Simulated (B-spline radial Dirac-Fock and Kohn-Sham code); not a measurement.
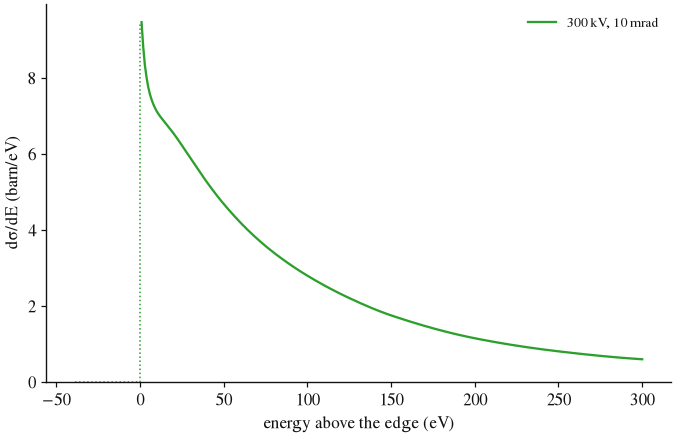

Energy-differential cross section of an inner-shell edge in electron energy loss, for the beam voltage and collection angle in the key. It refers to neutral Md, O2 (5p1/2) edge at 383.6 eV (a computed orbital energy). Level of theory: the first Born approximation on oscillator strengths in a Dirac–Hartree–Slater potential with a Latter tail, continuum alone (no white lines or fine structure); calculated with a radial B-spline solver.

### What partial cross section goes with a 100 eV window at 300 kV, 10 mrad?

498 barn.

### What shape has the edge at 300 kV, 10 mrad?

A saw-tooth edge that is largest at threshold.
